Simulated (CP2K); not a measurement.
# Inner-shell spectrum of 4-ethynylpyridine

Aim: the absorption lines of gas-phase 4-ethynylpyridine (C K edge), atom by atom, and how they depend on functional, basis and the core-level correction.

Calculated with CP2K 2026.2; linear-response TDDFT with core-valence separation, all-electron GAPW.

## Step 1: The starting structure

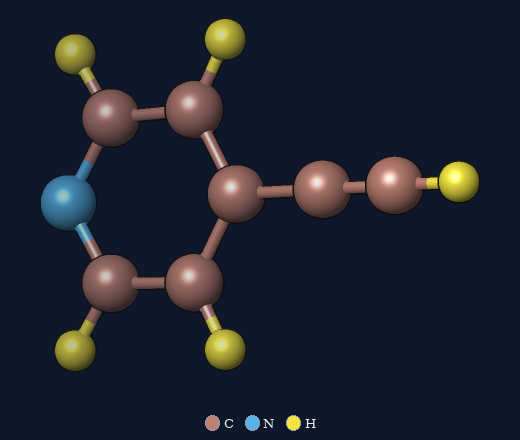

Start, viewed tilted; carbon pink, nitrogen blue, hydrogen yellow.

Bond lengths: C1–C2 1.201 Å, C2–C3 1.430 Å, C3–C4 1.391 Å, C4–C5 1.384 Å, C5–N6 1.351 Å, N6–C7 1.351 Å, C3–C8 1.391 Å, C7–C8 1.384 Å, C1–H9 1.065 Å, C4–H10 1.084 Å, C5–H11 1.086 Å, C7–H12 1.086 Å, C8–H13 1.084 Å. Angles: C1–C2–C3 180.0°, C2–C1–H9 180.0°, C2–C3–C4 120.2°, C2–C3–C8 120.2°, C4–C3–C8 119.7°, C3–C4–C5 118.0°, C3–C4–H10 121.6°, C5–C4–H10 120.4°, C4–C5–N6 123.8°, C4–C5–H11 121.0°, N6–C5–H11 115.2°, C5–N6–C7 116.8°, N6–C7–C8 123.8°, N6–C7–H12 115.2°.

## Step 2: Relaxing the start structure

The start structure is a rough guess, built from the bonding pattern.

The input, run.inp:

```
&GLOBAL
  PROJECT mol
  RUN_TYPE GEO_OPT
  PRINT_LEVEL LOW
  PREFERRED_DIAG_LIBRARY SCALAPACK
&END GLOBAL
&MOTION
  &GEO_OPT
    OPTIMIZER BFGS
    MAX_ITER 60
    MAX_FORCE 6.0E-4
    MAX_DR 6.0E-3
    RMS_DR 3.0E-3
  &END GEO_OPT
&END MOTION
&FORCE_EVAL
  &DFT
    BASIS_SET_FILE_NAME BASIS_MOLOPT_UZH
    POTENTIAL_FILE_NAME POTENTIAL_UZH
    CHARGE 0
    &MGRID
      CUTOFF 320
      REL_CUTOFF 40
    &END MGRID
    &SCF
      EPS_SCF 1.0E-6
      MAX_SCF 60
    &END SCF
    &XC
      &XC_FUNCTIONAL PBE
      &END XC_FUNCTIONAL
    &END XC
  &END DFT
  &SUBSYS
    &CELL
      ABC 14 14 14
      PERIODIC XYZ
    &END CELL
    &TOPOLOGY
      &CENTER_COORDINATES
      &END CENTER_COORDINATES
    &END TOPOLOGY
    &COORD
      C     3.107900   -0.241100   -0.027500
      C     1.910800   -0.148200   -0.016900
      C     0.484700   -0.037600   -0.004300
      C    -0.123000    1.193800   -0.229200
      C    -1.505900    1.249200   -0.206800
      N    -2.296800    0.178200    0.020400
      C    -1.676600   -1.002300    0.235000
      C    -0.301500   -1.160900    0.232900
      H     4.169900   -0.323500   -0.036900
      H     0.459500    2.088700   -0.417100
      H    -2.031300    2.184700   -0.376200
      H    -2.336900   -1.845900    0.414900
      H     0.139200   -2.135100    0.411800
    &END COORD
    &KIND C
      BASIS_SET TZV2P-MOLOPT-PBE-GTH-q4
      POTENTIAL GTH-PBE-q4
    &END KIND
    &KIND N
      BASIS_SET TZV2P-MOLOPT-PBE-GTH-q5
      POTENTIAL GTH-PBE-q5
    &END KIND
    &KIND H
      BASIS_SET TZV2P-MOLOPT-PBE-GTH-q1
      POTENTIAL GTH-PBE-q1
    &END KIND
  &END SUBSYS
&END FORCE_EVAL
```

Command:

```
$ OMP_NUM_THREADS=2 cp2k.psmp -i run.inp -o run.out
```

Numbers of over 12 decimals in the logs are rounded to 6 here.

Output:

```text
 [... set-up and first SCF ...]
    19 DIIS/Diag.  0.10E-05    2.1     0.00000090       -52.6391300561 -1.88E-12
  *** SCF run converged in    19 steps ***
  Electronic density on regular grids:        -38.0000000000        0.0000000000
  Core density on regular grids:               37.9999999972       -0.0000000028
  Total charge density on r-space grids:       -0.0000000028
  Total charge density g-space grids:          -0.0000000028
  Overlap energy of the core charge distribution:               1.84863e-05
[...]
Total charge density on r-space grids:       -0.0000000028
  Total charge density g-space grids:          -0.0000000028
  Overlap energy of the core charge distribution:               1.42998e-05
  Self energy of the core charge distribution:               -125.201044
  Core Hamiltonian energy:                                     38.709469
  Hartree energy:                                              50.209291
  Exchange-correlation energy:                                -16.358371
  Total energy:                                               -52.640641
 ENERGY| Total FORCE_EVAL ( QS ) energy [hartree]            -52.640641
```

Run time: 4.1 min. Hardware: 2 threads of Arm Neoverse V1, shared host; peak memory 1.5 GiB.

The optimisation converged. Bond lengths (Å): C1–C2 1.214, C2–C3 1.425, C3–C4 1.408, C3–C8 1.407, C4–C5 1.394, C5–N6 1.345, N6–C7 1.347, C7–C8 1.395, C–H 1.070 to 1.093.

## Step 3: C K edge, PBEh(45%), aug-cc-pVDZ

One atom of each bonding pattern is excited: C1 (bonded to C and H), C2 (bonded to 2 C), C3 (bonded to 3 C), C4 (bonded to 2 C and H), counted 2 times and C5 (bonded to C, N and H), counted 2 times.

The input, run.inp:

```
&GLOBAL
  PROJECT mol
  RUN_TYPE ENERGY
  PRINT_LEVEL LOW
  PREFERRED_DIAG_LIBRARY SCALAPACK
&END GLOBAL
&FORCE_EVAL
  &DFT
    BASIS_SET_FILE_NAME EMSL_BASIS_SETS
    POTENTIAL_FILE_NAME POTENTIAL
    AUTO_BASIS RI_XAS MEDIUM
    CHARGE 0
    &MGRID
      CUTOFF 300
      REL_CUTOFF 50
      NGRIDS 5
    &END MGRID
    &QS
      METHOD GAPW
    &END QS
    &POISSON
      PERIODIC NONE
      PSOLVER WAVELET
    &END POISSON
    &SCF
      SCF_GUESS ATOMIC
      EPS_SCF 1.0E-07
      MAX_SCF 60
    &END SCF
    &XC
      &XC_FUNCTIONAL
        &HYB_GGA_XC_PBEH
          _BETA 0.45
        &END HYB_GGA_XC_PBEH
      &END XC_FUNCTIONAL
      &HF
        FRACTION 0.45
        &MEMORY
          MAX_MEMORY 4800
        &END MEMORY
      &END HF
    &END XC
    &XAS_TDP
      &DONOR_STATES
        DEFINE_EXCITED BY_INDEX
        ATOM_LIST 1 2 3 4 5
        STATE_TYPES 1s 1s 1s 1s 1s
        N_SEARCH 8
        LOCALIZE
      &END DONOR_STATES
      TAMM_DANCOFF T
      N_EXCITED 30
      GRID C 150 200
      &KERNEL
        RI_REGION 3
        &XC_FUNCTIONAL
          &HYB_GGA_XC_PBEH
            _BETA 0.45
          &END HYB_GGA_XC_PBEH
        &END XC_FUNCTIONAL
        &EXACT_EXCHANGE
          FRACTION 0.45
        &END EXACT_EXCHANGE
      &END KERNEL
    &END XAS_TDP
    &LOCALIZE
    &END LOCALIZE
  &END DFT
  &SUBSYS
    &CELL
      ABC 15 15 15
      PERIODIC NONE
    &END CELL
    &TOPOLOGY
      &CENTER_COORDINATES
      &END CENTER_COORDINATES
    &END TOPOLOGY
    &COORD
      C     3.138580   -0.245336   -0.024188
      C     1.927796   -0.152643   -0.013704
      C     0.506978   -0.041364   -0.002625
      C    -0.130226    1.193202   -0.228540
      C    -1.523427    1.246586   -0.208925
      N    -2.316556    0.182676    0.012390
      C    -1.697539   -0.993196    0.230811
      C    -0.313052   -1.160499    0.234276
      H     4.205340   -0.326827   -0.034712
      H     0.457653    2.090367   -0.414987
      H    -2.035665    2.196226   -0.380195
      H    -2.349480   -1.850643    0.414160
      H     0.129598   -2.138550    0.416238
    &END COORD
    &KIND C
      BASIS_SET aug-cc-pVDZ
      POTENTIAL ALL
    &END KIND
    &KIND N
      BASIS_SET aug-cc-pVDZ
      POTENTIAL ALL
    &END KIND
    &KIND H
      BASIS_SET aug-cc-pVDZ
      POTENTIAL ALL
    &END KIND
  &END SUBSYS
&END FORCE_EVAL
```

Output:

```text
[banner, memory and clock lines left out]
 [... set-up lines ...]
 [... banner ...]
 TOTAL NUMBERS AND MAXIMUM NUMBERS
  Total number of            - Atomic kinds:                                   3
                             - Atoms:                                         13
                             - Shell sets:                                    89
                             - Shells:                                        97
                             - Primitive Cartesian functions:                171
                             - Cartesian basis functions:                    245
                             - Spherical basis functions:                    229
  Maximum angular momentum of the orbital basis functions:                     2
 SCF PARAMETERS         Density guess:                                    ATOMIC
                        max_scf:                                              60
                        max_scf_history:                                       0
                        max_diis:                                              4
                        eps_scf:                                        1.00E-07
                        eps_scf_history:                                0.00E+00
                        eps_diis:                                       1.00E-01
                        eps_eigval:                                     1.00E-05
                        level_shift [a.u.]:                             0.000000
                        Mixing method:                           DIRECT_P_MIXING
                        No outer SCF
 Extrapolation method: initial_guess
 Number of electrons:                                                         54
 Number of occupied orbitals:                                                 27
 Number of molecular orbitals:                                                27
 Number of orbital functions:                                                229
 Number of independent orbital functions:                                    229
 SCF WAVEFUNCTION OPTIMIZATION
  Step     Update method      Time    Convergence         Total energy    Change
     1 P_Mix/Diag. 0.40E+00   29.4     6.59924932      -326.5226744237 -3.27E+02
     2 P_Mix/Diag. 0.40E+00    5.8     3.57449868      -325.2733560954  1.25E+00
     3 P_Mix/Diag. 0.40E+00    5.9     2.10931465      -324.6980194549  5.75E-01
     4 P_Mix/Diag. 0.40E+00    5.8     1.30141107      -324.4194528051  2.79E-01
     5 P_Mix/Diag. 0.40E+00    5.9     0.82454501      -324.2771841251  1.42E-01
     6 P_Mix/Diag. 0.40E+00    5.9     0.52957842      -324.2010677365  7.61E-02
     7 P_Mix/Diag. 0.40E+00    5.8     0.34311725      -324.1588406565  4.22E-02
     8 P_Mix/Diag. 0.40E+00    5.9     0.22355796      -324.1347920236  2.40E-02
     9 P_Mix/Diag. 0.40E+00    5.9     0.14626208      -324.1208472344  1.39E-02
    10 P_Mix/Diag. 0.40E+00    5.9     0.09600953      -324.1126638812  8.18E-03
    11 DIIS/Diag.  0.56E-03    6.0     0.07496880      -324.1078239791  4.84E-03
    12 DIIS/Diag.  0.25E-04    5.9     0.00019373      -324.1006755075  7.15E-03
    13 DIIS/Diag.  0.85E-05    5.9     0.00002554      -324.1006755105 -2.94E-09
    14 DIIS/Diag.  0.64E-05    5.8     0.00002241      -324.1006755107 -2.61E-10
    15 DIIS/Diag.  0.32E-05    5.9     0.00001173      -324.1006755108 -6.11E-11
    16 DIIS/Diag.  0.37E-05    5.9     0.00000490      -324.1006755108 -2.27E-12
    17 DIIS/Diag.  0.60E-06    5.9     0.00000103      -324.1006755108 -6.42E-12
    18 DIIS/Diag.  0.31E-06    5.9     0.00000020      -324.1006755108 -2.84E-13
    19 DIIS/Diag.  0.89E-07    5.9     0.00000013      -324.1006755108  5.12E-13
    20 DIIS/Diag.  0.27E-07    5.9     0.00000005      -324.1006755108  0.00E+00
  *** SCF run converged in    20 steps ***
  Electronic density on regular grids:        -39.1026615247       14.8973384753
  Core density on regular grids:               54.0000000000       -0.0000000000
  Hard and soft densities (Lebedev):         -319.2482503358     -304.3509113190
  Total Rho_soft + Rho1_hard - Rho1_soft      -54.0000005416
  Total charge density (r-space):              -0.0000005416
  Total Rho_soft + Rho0_soft (g-space):        -0.0000006141
  Overlap energy of the core charge distribution:               6.22398e-05
  Self energy of the core charge distribution:               -258.641173
  Core Hamiltonian energy:                                    -56.690050
  Hartree energy:                                             102.953171
  Exchange-correlation energy:                                -10.079199
  Hartree-Fock Exchange energy:                               -20.050916
  GAPW| Exc from hard and soft atomic rho1:                   -16.143017
  GAPW| local Eh = 1 center integrals:                        -65.449555
  Total energy:                                              -324.100676
  !===========================================================================!
  !                              XAS TDP                                      !
  !    Starting TDDFPT driven X-rays absorption spectroscopy calculations     !
  !===========================================================================!
  # Create and initialize the XAS_TDP environment
 LOCALIZE| The spread relative to a set of orbitals is computed
[...]
[... set-up lines ...]
  XAS_TDP| Exact Exchange Kernel: Yes
  EXACT_EXCHANGE| Scale: 0.450
  EXACT_EXCHANGE| Potential : Coulomb
  EXACT_EXCHANGE| EPS_SCREENING: 1.0E-08
  XAS_TDP| Overlap matrix occupation:  1.00
  # Localizing core orbitals for better identification
    Spread Functional     sum_in -w_i ln(|z_in|^2)    sum_in w_i(1-|z_in|^2)
                          sum_in w_i(1-|z_in|^2)/n
    Initial Spread (Berry) :                 1.9051561058        1.8966924638
                                             0.2370865580
    Localization by iterative Jacobi rotation
    Localization  for spin   1 converged in      3 iterations
    Spread Functional     sum_in -w_i ln(|z_in|^2)    sum_in w_i(1-|z_in|^2)
                          sum_in w_i(1-|z_in|^2)/n
    Total Spread (Berry) :                   0.7601390938        0.7595424953
                                             0.0949428119
  # Diagonalize localized MOs wrt the KS matrix in the subspace of each excited
    atom for better donor state identification.
  # Assign the relevant subset of the    8  lowest energy MOs to excited atoms
                    Associated    Associated        Distance to   MO spread (Ang^2)
  Spin  MO index    atom index     atom kind    MO center (Ang)   -w_i ln(|z_ij|^2)
     1         2             3             C          5.659E-05           2.757E-02
     1         4             5             C          5.811E-05           2.757E-02
     1         5             2             C          1.785E-05           2.758E-02
     1         7             4             C          1.807E-05           2.757E-02
     1         8             1             C          3.097E-05           2.758E-02
  # Integrating the xc kernel on the atomic grids ...
      Excited atom, natoms in RI_REGION:
                 1                    4
                 2                    8
                 3                   10
                 4                    9
                 5                    8
  # Computing the RI 3-center Coulomb integrals ...
  # Computing the RI 3-center Exchange integrals for batch    1(/   3) of 2 atoms of kind: C
  # Start of calculations for donor state of type 1s for atom   3 of kind C
    The following localized MO(s) have been associated with the donor state(s)
    based on the overlap with the components of a minimal STO basis:
                                             Spin   MO index     overlap(sum)
                                                1          2          0.97675
    The next best overlap for spin 1 is 0.00000 for MO with index    1
    Mulliken population analysis retricted to the associated MO(s) yields:
                                                  Spin  MO index     charge
                                                     1         2      0.975
    Calculations done:
    First singlet XAS excitation energy (eV):                281.604067
  # Start of calculations for donor state of type 1s for atom   4 of kind C
    The following localized MO(s) have been associated with the donor state(s)
    based on the overlap with the components of a minimal STO basis:
                                             Spin   MO index     overlap(sum)
                                                1          7          0.96943
    The next best overlap for spin 1 is 0.00000 for MO with index    1
    Mulliken population analysis retricted to the associated MO(s) yields:
                                                  Spin  MO index     charge
                                                     1         7      0.967
    Calculations done:
    First singlet XAS excitation energy (eV):                281.179527
  # Computing the RI 3-center Exchange integrals for batch    2(/   3) of 1 atoms of kind: C
  # Start of calculations for donor state of type 1s for atom   5 of kind C
    The following localized MO(s) have been associated with the donor state(s)
    based on the overlap with the components of a minimal STO basis:
                                             Spin   MO index     overlap(sum)
                                                1          4          0.98463
    The next best overlap for spin 1 is 0.00000 for MO with index    1
    Mulliken population analysis retricted to the associated MO(s) yields:
                                                  Spin  MO index     charge
                                                     1         4      0.984
    Calculations done:
    First singlet XAS excitation energy (eV):                281.683834
  # Computing the RI 3-center Exchange integrals for batch    3(/   3) of 2 atoms of kind: C
  # Start of calculations for donor state of type 1s for atom   1 of kind C
    The following localized MO(s) have been associated with the donor state(s)
    based on the overlap with the components of a minimal STO basis:
                                             Spin   MO index     overlap(sum)
                                                1          8          0.98345
    The next best overlap for spin 1 is 0.00000 for MO with index    1
    Mulliken population analysis retricted to the associated MO(s) yields:
                                                  Spin  MO index     charge
                                                     1         8      0.982
    Calculations done:
    First singlet XAS excitation energy (eV):                281.322821
  # Start of calculations for donor state of type 1s for atom   2 of kind C
    The following localized MO(s) have been associated with the donor state(s)
    based on the overlap with the components of a minimal STO basis:
                                             Spin   MO index     overlap(sum)
                                                1          5          0.98312
    The next best overlap for spin 1 is 0.00000 for MO with index    1
    Mulliken population analysis retricted to the associated MO(s) yields:
                                                  Spin  MO index     charge
                                                     1         5      0.982
    Calculations done:
    First singlet XAS excitation energy (eV):                281.655586
  !===========================================================================!
  !     End of TDDFPT driven X-rays absorption spectroscopy calculations      !
  !===========================================================================!
 ENERGY| Total FORCE_EVAL ( QS ) energy [hartree]           -324.100676
```

Elapsed: 2.8 min, on 2 threads; peak memory 3.1 GiB; 5 min of CPU time.

229 basis functions. The leading line of an atom is its first one with 35 % of the strongest within 2.5 eV of its lowest line over the strength cut. The first lines with a strength over 0.0015, states within 0.01 eV together:

```csv
atom,energy (eV),states,"strength, one atom"
C1 (bonded to C and H),281.32,1,0.0423
,282.24,1,0.0486
,284.58,1,0.0057
,285.22,1,0.0057
,285.66,2,0.0068
,286.12,1,0.0085
,286.45,1,0.0027
C2 (bonded to 2 C),281.66,1,0.0272
,282.20,1,0.0531
,284.66,1,0.0299
,287.08,1,0.0025
,287.53,1,0.0016
,288.19,1,0.0028
,289.64,1,0.0052
C3 (bonded to 3 C),281.60,1,0.0478
,285.98,1,0.0024
,286.54,1,0.0098
,287.15,1,0.0034
,287.98,1,0.0026
,288.16,1,0.0072
,288.39,1,0.0084
"C4 (bonded to 2 C and H), 2 alike",281.18,1,0.0481
,282.78,1,0.0034
,284.67,1,0.0125
,285.58,1,0.0041
,285.76,1,0.0023
,286.17,1,0.0040
,286.28,1,0.0025
"C5 (bonded to C, N and H), 2 alike",281.68,1,0.0543
,283.40,1,0.0026
,285.34,1,0.0117
,286.33,1,0.0027
,286.92,2,0.0042
,287.12,1,0.0055
,287.69,1,0.0025
```

On this uncorrected scale the thresholds (GW2X ionisation energy less its shift, from the run below) lie at C1 286.5, C2 286.7, C3 287.5, C4 286.6 and C5 287.2 eV; lines above them are discretised continuum.

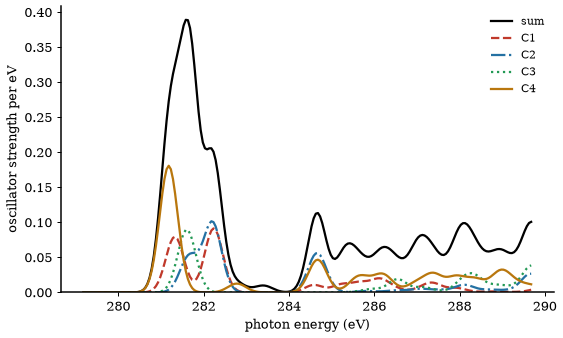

The C K spectrum of all atoms, Gaussian full width 0.5 eV.

(Continued in part 2 of 2.)

[Banner, clock and machine lines of the logs are left out without a mark of their own.]

[Logs are printed without paths, hosts, clocks, repeated set-up lines and the standing remarks that a program may print on its own settings, such as how far it seeks lower states.]

[Hosts, paths, dates, database ids (printed as entryN), source tags and the programs' standing remarks are cut or masked in the printed files.]
